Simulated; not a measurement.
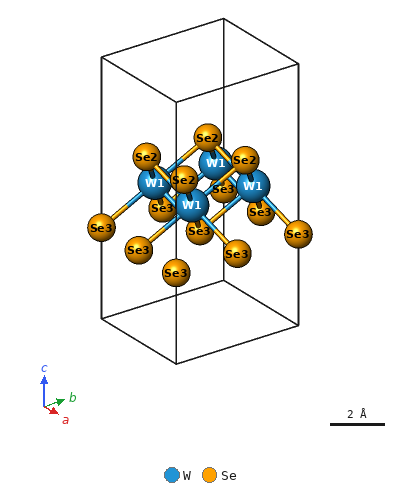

*The structure (ball-and-stick view of the 2 × 2 repeat of the cell, with the vacuum cut short, seen slightly off an axis; atoms are numbered from 1 in the order of the input). An atom can appear more than once, as a periodic image.*

**Run report: WSe2, single-point calculation**

The run: single-point calculation of WSe2 (slab, 3 atoms in the cell). Method and program: DFT PBE, scalar-relativistic, plane waves, PAW, spin-polarised.

Figures and captions count atoms from 1; the log counts them from 0 in places.

The program's output:
```
Warning: crystal.periodic: the lattice vector that does not repeat stood 0.000° off the slab's normal, 18.000 Å along it as the deck builds it. The run solves the slab on a vector along the normal, 29.893 Å long, with every atom where it was (on the deck's vector they left 14.95 Å outside them, and the widest stretch free of ions among them is 1.52 Å). A fractional position that the run reports is one of the run's cell, which starts as this one, and not of the deck's: it goes into a deck with that cell's vectors. The slab on that cell runs as it stands in a deck that lists each atom with its symbol and moment, types crystal.periodic and leaves out crystal.checkpoint, crystal.saddle_side, crystal.structure_sha256, crystal.space_group, crystal.setting, crystal.reduce_to_primitive, crystal.supercell, crystal.defects and each atom's wyckoff. Where those keys changed the vectors of the plane, lay the indices of each lattice_plane and lattice_line anew on these rows. Along the normal they count this vector already. An outside_sphere can name other atoms there (type this run's as sites). In the order of the run's atom list the slab is: crystal.lattice: [[3.697866, 0.0, 0.0], [-1.848933, 3.202446, 0.0], [0.0, -0.0, 29.89256584]]; position: [0.33333333000000004, 0.6666666700000001, 0.3010782027937151]; position: [0.6666666699999999, 0.33333333, 0.35203205761342565]; position: [0.0, 0.0, 0.2501243479740045];
crystal.periodic: the lattice vector that does not repeat stood 0.000° off the slab's normal, 18.000 Å along it as the deck builds it. The run solves the slab on a vector along the normal, 29.893 Å long, with every atom where it was (on the deck's vector they left 14.95 Å outside them, and the widest stretch free of ions among them is 1.52 Å). A fractional position that the run reports is one of the run's cell, which starts as this one, and not of the deck's: it goes into a deck with that cell's vectors. The slab on that cell runs as it stands in a deck that lists each atom with its symbol and moment, types crystal.periodic and leaves out crystal.checkpoint, crystal.saddle_side, crystal.structure_sha256, crystal.space_group, crystal.setting, crystal.reduce_to_primitive, crystal.supercell, crystal.defects and each atom's wyckoff. Where those keys changed the vectors of the plane, lay the indices of each lattice_plane and lattice_line anew on these rows. Along the normal they count this vector already. An outside_sphere can name other atoms there (type this run's as sites). In the order of the run's atom list the slab is: crystal.lattice: [[3.697866, 0.0, 0.0], [-1.848933, 3.202446, 0.0], [0.0, -0.0, 29.89256584]]; position: [0.33333333000000004, 0.6666666700000001, 0.3010782027937151]; position: [0.6666666699999999, 0.33333333, 0.35203205761342565]; position: [0.0, 0.0, 0.2501243479740045];
band count auto-derived: 29 (N_el = 46.0; filled up to band 23; 28 by the electrons, moments and atoms)
Engine: dft, x86_64-unknown-linux-gnu
Pseudopotentials: kind: paw
Pseudopotential: W, paw, valence charge 14, recommended cutoff 420 eV (normal), W.paw
Pseudopotential: Se, paw, valence charge 16, recommended cutoff 420 eV (normal), Se.paw
Functional definition: PBE
  parameter kappa = 0.804
  parameter beta = 0.06672455060314922
  exchange = pbe_x(kappa = kappa, mu = beta*pi^2/3)
  correlation = pbe_c(beta = beta)
Crystal: 3 atoms, lattice volume = 353.994 Å³
Basis set: ecut = 420 eV, 6927 PW (Γ), exchange–correlation on 50×50×400 points (8 copies of the dense FFT grid, shifted against one another)
Bands: 29, of which v1, the nominal top of the filled ones, is band 23 counted from 1 (22 counted from 0)
Symmetry: 12 space group operations
Space group: P-3m1 (ITA 164), of the structure as read, at distance tolerance 7.1e-5 Å
k-points: 7 of 36
Non-local potential: W, projectors of the file, l = 0: 3, l = 1: 2, l = 2: 2, l = 3: 1
Non-local potential: Se, projectors of the file, l = 0: 2, l = 1: 2, l = 2: 3, l = 3: 1
PAW form: soft (Blöchl's): semilocal exchange-correlation on the pseudo side does not see the compensation charge
PAW one-centre angular grid: W, 590 points (default); XC on 64 Gauss nodes
PAW one-centre angular grid: Se, 590 points (default); XC on 64 Gauss nodes
Initial density: superposition of atomic densities (neutral atoms: chi_scale 0, normalization atom)
Initial wavefunctions: pseudopotential atomic-orbital guess
Functional: x = pbe(κ = 0.804, μ = 0.2195149727645171), c = pbe(β = 0.06672455060314922)
iter 1 solved again at ethr=2.68e-3 eV; its pass at ethr=3.10e-3 eV (dr2=1.23e0 eV) is discarded
SCF iter   1: F=—  HF=-21323.628661 eV  |F-HF|=—  |Δ(HF+E_count)|=         —  Δρ=8.29e-3 (↑8.29e-3 ↓8.29e-3)  dr2=1.22e0  dr2_m=0.00e0  M=0.000 μB ∫|m|=0.000 μB  β_m=0.30  ethr=2.68e-3  ⟨swp⟩=1.9  Hψ=1457  notcnv=0
preconditioner: auto → Resta (q_TF=auto, 1.942 Å⁻¹)  ε∞=1.9  [insulator: Δε(μ)=0.217 eV  Ē_g=8.729 eV  σ=0.100 eV  W_gap=0.60  n_scr=18 (ndim 8)  ℏωp=8.4 eV  f_vac=0.770  D(μ)=0.92/eV (n_scr^D=6)  ε∞_Penn≈1.9  vacuum switching on, ρ_ref=5.5e-3 e/Å³]
spin=Collinear: Resta preconditioning applied to the charge; magnetization (m = ρ↑ − ρ↓) channel mixes plain (no charge-response kernel on spin).
SCF iter   2: F=—  HF=-21320.533172 eV  |F-HF|=—  |Δ(HF+E_count)|=    3.10e0  Δρ=2.52e-2 (↑2.52e-2 ↓1.75e-2)  dr2=2.11e0  dr2_m=1.38e0  M=3.562 μB ∫|m|=3.599 μB  ethr=2.65e-3  ⟨swp⟩=3.0  Hψ=344  notcnv=0
Mixer restart at iter 2: flushing history
SCF iter   3: F=—  HF=-21322.879295 eV  |F-HF|=—  |Δ(HF+E_count)|=         —  Δρ=1.07e-2 (↑9.69e-3 ↓1.07e-2)  dr2=3.93e-1  dr2_m=2.86e-1  M=1.519 μB ∫|m|=1.618 μB  β_m=0.30  ethr=2.65e-3  ⟨swp⟩=5.6  Hψ=1088  notcnv=0  defer=8
preconditioner: auto → LDOS  [metal: Δε(μ)=0.075 eV  Ē_g=8.598 eV  σ=0.100 eV  W_gap=0.37  n_scr=18 (ndim 8)  ℏωp=8.4 eV  f_vac=0.771  D(μ)=3.70/eV (n_scr^D=12)]
spin=Collinear: LDOS preconditioning applied to the charge; magnetization (m = ρ↑ − ρ↓) channel mixes plain (no charge-response kernel on spin).
SCF iter   4: F=—  HF=-21322.964201 eV  |F-HF|=—  |Δ(HF+E_count)|=   8.49e-2  Δρ=7.98e-3 (↑7.23e-3 ↓7.98e-3)  dr2=1.26e-1  dr2_m=1.63e-1  M=1.446 μB ∫|m|=1.530 μB  β_m=0.62  ethr=8.54e-4  ⟨swp⟩=2.8  Hψ=679  notcnv=0  defer=13
SCF iter   5: F=—  HF=-21323.157063 eV  |F-HF|=—  |Δ(HF+E_count)|=   1.93e-1  Δρ=4.08e-3 (↑4.08e-3 ↓3.57e-3)  dr2=1.38e-2  dr2_m=4.45e-2  M=0.955 μB ∫|m|=1.098 μB  β_m=0.81  ethr=2.74e-4  ⟨swp⟩=3.5  Hψ=767  notcnv=0  defer=13
SCF iter   6: F=—  HF=-21323.241381 eV  |F-HF|=—  |Δ(HF+E_count)|=   8.43e-2  Δρ=5.42e-3 (↑5.42e-3 ↓4.26e-3)  dr2=2.57e-2  dr2_m=7.29e-2  M=0.290 μB ∫|m|=0.568 μB  β_m=0.91  ethr=3.00e-5  ⟨swp⟩=3.6  Hψ=998  notcnv=0  defer=13
SCF iter   7: F=—  HF=-21323.308198 eV  |F-HF|=—  |Δ(HF+E_count)|=   6.68e-2  Δρ=3.50e-3 (↑3.50e-3 ↓2.85e-3)  dr2=6.14e-3  dr2_m=3.21e-2  M=0.116 μB ∫|m|=0.358 μB  β_m=0.95  ethr=3.00e-5  ⟨swp⟩=3.0  Hψ=896  notcnv=0  defer=13
SCF iter   8: F=—  HF=-21323.342413 eV  |F-HF|=—  |Δ(HF+E_count)|=   3.42e-2  Δρ=1.55e-3 (↑1.55e-3 ↓1.21e-3)  dr2=4.54e-3  dr2_m=5.02e-3  M=0.103 μB ∫|m|=0.213 μB  β_m=0.91  ethr=1.34e-5  ⟨swp⟩=3.0  Hψ=954  notcnv=0  defer=11
SCF iter   9: F=—  HF=-21323.348252 eV  |F-HF|=—  |Δ(HF+E_count)|=   5.84e-3  Δρ=8.04e-4 (↑8.04e-4 ↓2.99e-4)  dr2=1.66e-3  dr2_m=6.49e-4  M=0.034 μB ∫|m|=0.071 μB  β_m=0.79  ethr=9.87e-6  ⟨swp⟩=3.1  Hψ=865  notcnv=0  defer=11
SCF iter  10: F=—  HF=-21323.348387 eV  |F-HF|=—  |Δ(HF+E_count)|=   1.35e-4  Δρ=3.96e-4 (↑3.96e-4 ↓1.17e-4)  dr2=2.74e-4  dr2_m=1.84e-4  M=0.041 μB ∫|m|=0.072 μB  β_m=0.89  ethr=3.61e-6  ⟨swp⟩=2.8  Hψ=658  notcnv=0  defer=11
SCF iter  11: F=—  HF=-21323.348629 eV  |F-HF|=—  |Δ(HF+E_count)|=   2.42e-4  Δρ=2.06e-4 (↑2.06e-4 ↓1.40e-4)  dr2=8.42e-5  dr2_m=8.49e-5  M=0.029 μB ∫|m|=0.049 μB  β_m=0.95  ethr=5.95e-7  ⟨swp⟩=3.1  Hψ=759  notcnv=0  defer=11
Mixer restart at iter 11: flushing history
SCF iter  12: F=—  HF=-21323.348885 eV  |F-HF|=—  |Δ(HF+E_count)|=         —  Δρ=3.32e-5 (↑3.32e-5 ↓3.32e-5)  dr2=1.42e-5  dr2_m=0.00e0  M=0.000 μB ∫|m|=0.000 μB  β_m=0.95  ethr=1.83e-7  ⟨swp⟩=10.4  Hψ=836  notcnv=0  defer=1
SCF iter  13: F=—  HF=-21323.348882 eV  |F-HF|=—  |Δ(HF+E_count)|=   3.13e-6  Δρ=2.44e-5 (↑2.44e-5 ↓2.44e-5)  dr2=1.66e-5  dr2_m=0.00e0  M=0.000 μB ∫|m|=0.000 μB  β_m=0.73  ethr=3.09e-8  ⟨swp⟩=3.0  Hψ=497  notcnv=0  defer=1
SCF iter  14: F=—  HF=-21323.348878 eV  |F-HF|=—  |Δ(HF+E_count)|=   3.48e-6  Δρ=3.42e-6 (↑3.42e-6 ↓3.42e-6)  dr2=5.11e-7  dr2_m=0.00e0  M=0.000 μB ∫|m|=0.000 μB  β_m=0.64  ethr=3.09e-8  ⟨swp⟩=3.0  Hψ=394  notcnv=0  defer=1
SCF iter  15: F=-21323.348878 eV  HF=-21323.348878 eV  |F-HF|=1.21e-7  |Δ(HF+E_count)|=   1.48e-7  Δρ=1.04e-6 (↑1.04e-6 ↓1.04e-6)  dr2=1.72e-8  dr2_m=0.00e0  M=0.000 μB ∫|m|=0.000 μB  ethr=2.17e-10  ⟨swp⟩=12.7  Hψ=1215  notcnv=0
SCF 1 converged in 15 iterations: F = -21323.348878 eV  dr2 = 1.72e-8
  greatest PAW one-centre occupation: 1.000 electrons in one spin orbital (limit 2), on the Se atom at site 2 (counted from 0), in its partial waves of l = 2
```

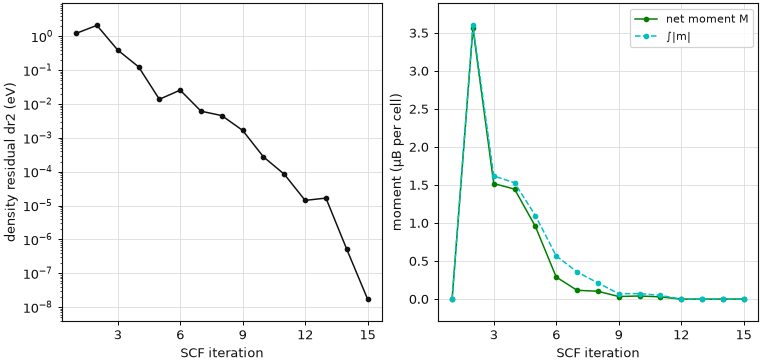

*Convergence of the self-consistent field: density residual dr2 and magnetic moment against the SCF iteration.*

The residual falls almost steadily, with no more than small rises. The net moment starts and ends at 0.0 μB per cell, with excursions between 0.0 and 3.6 on the way, and ∫|m| falls to zero.

```
SCF converged after 15 iterations
Magnetization: 0.0000 μB (23.0000 up, 23.0000 down)
Absolute magnetization: 0.0000 μB (∫|ρ↑−ρ↓|)
Spin contamination: 0.0000 ħ² per cell (⟨S²⟩ above its minimum at these occupations)
Per-site moments (μB) at R_I (Å): [(0.0, 1.0818225220315303), (0.0, 1.0818225220315305), (0.0, 1.0818225220315303)]
Free energy (F): -21323.348878 eV
Harris-Foulkes:  -21323.348878 eV  (|F-HF|=1.21e-7)
Internal energy: -21323.343463 eV  (E = F + TS)
E sigma→0 (E₀):  -21323.346171 eV
Entropy (-TS):   -0.005415 eV (-1.805 meV/atom)
Fermi energy:    -4.879458 eV
--- Per-component energies (eV) ---
  E_band       = -1661.491802
  E_kinetic    = 679.544458
  E_local      = -101245.392439  (includes V_loc(G=0)·N_el)
  E_nonlocal   = -1188.870962
  E_hartree    = 50106.164863
  E_xc         = -471.645096
  E_vxc        = -430.223191  (∫ρ·V_xc dr)
  E_paw        = -12385.982424  (= ΣΔE_a)
  E_vpaw       = 311.133749  (= ΣTr[D̂ρ^β])
  E_aug_tail   = -0.001245  (compensation charges beyond the density's cutoff)
  E_ewald      = 43182.839383
  E_smearing   = -0.005415  (= −TS)
  E_closure    = 0.000000  (closes the sum)
  Σ components = -21323.348878   (vs F -21323.348878, Δ=0.00e0)
--- Forces (eV/Å), atoms counted from 1 ---
  atom   1  W      0.00000000     0.00000000     0.00000000
  atom   2  Se     0.00000000    -0.00000000    -0.19460891
  atom   3  Se     0.00000000     0.00000000     0.19460891
  max |Σ_I F_I| component: 5.78e-19 eV/Å
--- 2D stress c σ (N/m, compression-positive) ---
       -6.912358       0.000000       0.000000
        0.000000      -6.912358       0.000000
        0.000000       0.000000       0.000000
  P = ½ c Tr σ = -6.9124 N/m
--- Band table (eV; the first three rows and the last of 14) ---
  k-point 0 ↑: bands = ["-79.7018", "-52.7450", "-52.7450", "-52.7445", "-52.7445", "-52.7143", "-52.7143", "-52.7142", "-52.7142", "-52.6993", "-52.6992", "-43.9559", "-43.9559", "-43.7007", "-19.1388", "-17.9398", "-10.3153", "-8.7415", "-8.7415", "-6.7278", "-5.5721", "-5.5721", "-5.4845", "-5.4845", "-4.7925", "-1.4451 (-1.4451°)", "-1.4451 (-1.4451°)", "-1.2148", "-0.3548"]
  k-point 1 ↑: bands = ["-79.7014", "-52.7448", "-52.7447", "-52.7445", "-52.7442", "-52.7146", "-52.7146", "-52.7140", "-52.7140", "-52.6992", "-52.6991", "-43.9721", "-43.9597", "-43.6975", "-18.8638", "-17.9050", "-9.9912", "-9.2099", "-8.5902", "-7.5492", "-6.5894", "-6.3273", "-5.4711", "-4.4984", "-4.0809", "-2.4773", "-1.6515", "-0.3290", "0.0843"]
  k-point 2 ↑: bands = ["-79.7006", "-52.7447", "-52.7445", "-52.7441", "-52.7438", "-52.7149", "-52.7147", "-52.7141", "-52.7139", "-52.6989", "-52.6988", "-44.0043", "-43.9672", "-43.6909", "-18.2455", "-17.8158", "-10.1799", "-9.3726", "-8.6966", "-8.4710", "-6.9594", "-6.8780", "-5.7985", "-4.2799", "-3.8391", "-1.9030", "-1.5292", "-0.1539", "0.8227"]
  k-point 6 ↓: bands = ["-79.7000", "-52.7444", "-52.7440", "-52.7440", "-52.7438", "-52.7147", "-52.7147", "-52.7143", "-52.7143", "-52.6987", "-52.6987", "-44.0006", "-44.0006", "-43.6860", "-17.7193", "-17.7193", "-9.9948", "-9.5380", "-9.5380", "-8.0607", "-8.0607", "-7.8779", "-4.8833", "-4.1196", "-4.1196", "-1.8817", "-1.8817", "0.7016", "2.2260"]
  ° read free of the cell's end (the report's vacuum.weakly_bound_levels)
--- Löwdin populations: 3 sites ---
  site symbol       q [e]    m [muB]
     0      W     13.4370     0.0000
     1     Se     16.1898     0.0000
     2     Se     16.1898     0.0000
  spilling = 0.003985 (of n_electrons = 46.000000)
```

File populations.tsv:
```
# site	symbol	l	j	q_up	q_dn
# orbitals = lowdin
# n_electrons = 46.000000
# spilling = 0.003985
0	W	0_5S	-	0.992456	0.992456
0	W	0_6S	-	0.329532	0.329532
0	W	1_5P	-	2.998194	2.998194
0	W	2_5D	-	2.398333	2.398333
1	Se	0_4S	-	0.928626	0.928626
1	Se	1_4P	-	2.166366	2.166366
1	Se	2_3D	-	4.999921	4.999921
2	Se	0_4S	-	0.928626	0.928626
2	Se	1_4P	-	2.166366	2.166366
2	Se	2_3D	-	4.999921	4.999921
```

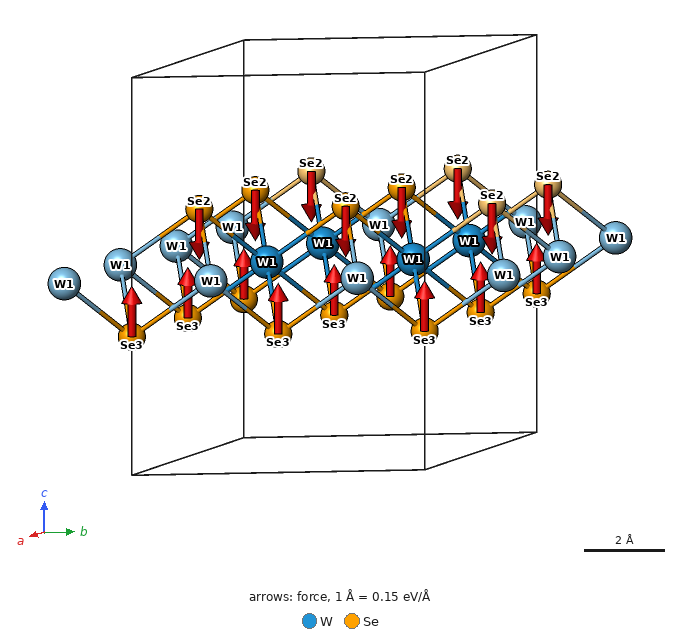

*Forces on the atoms as red arrows (ball-and-stick view of the 2 × 2 repeat of the cell, with the vacuum cut short, seen slightly off an axis; neighbours outside the cell are drawn fainter; atoms are numbered from 1 in the order of the input).*

The largest act on Se2, Se3 (0.19 eV/Å). The geometry is not a stationary point of this energy.

This output came from the following input.

Input file:
```yaml
crystal:
  lattice:
    - [3.697866, 0.0, 0.0]
    - [-1.848933, 3.202446, 0.0]
    - [0.0, 0.0, 18.0]
  atoms:
    - { symbol: W, position: [0.33333333, 0.66666667, 0.5] }
    - { symbol: Se, position: [0.66666667, 0.33333333, 0.58461897] }
    - { symbol: Se, position: [0.0, 0.0, 0.41538103] }
  periodic: [true, true, false]
basis:
  ecutwfc: 420
kpoints:
  mp_grid: { grid: [6, 6, 1] }
hamiltonian:
  xc: pbe
scf:
  occupations: { method: gaussian, width: 0.1 }
  lower_state_search: "off"
output:
  forces: true
  stress: true
  eigenvalues: true
  populations: true
magnetization:
  spin_polarized: true
```

Run as:
```bash
dft run input.yaml --threads 4 --pin off --max-ram 11264MiB --backend cpu --events-out ev --progress --plain --runs-dir out
```

Summary:

| quantity | value |
| --- | --- |
| outcome | converged |
| electrons treated | 46 |
| free energy | −21323.3489 eV |
| Fermi energy | −4.879 eV |
| gap on the k-point mesh | none (metallic) |
| net moment of the cell | 0.00 μB |
| integrated absolute moment | 0.00 μB |
| largest force (length of the vector) | 0.195 eV/Å |
| hardware | 4 threads of Intel Xeon @ 2.50GHz (Skylake/Cascade Lake), 189 GiB of memory available, shared host |
| wall time | 9.3 s (CPU time 29 s) |
| peak memory | 0.75 GiB |

Notes:

Notes on the run: spin is on but no starting moments are given; the state was not tested for a lower one. Spin–orbit coupling is left out, which matters for W.
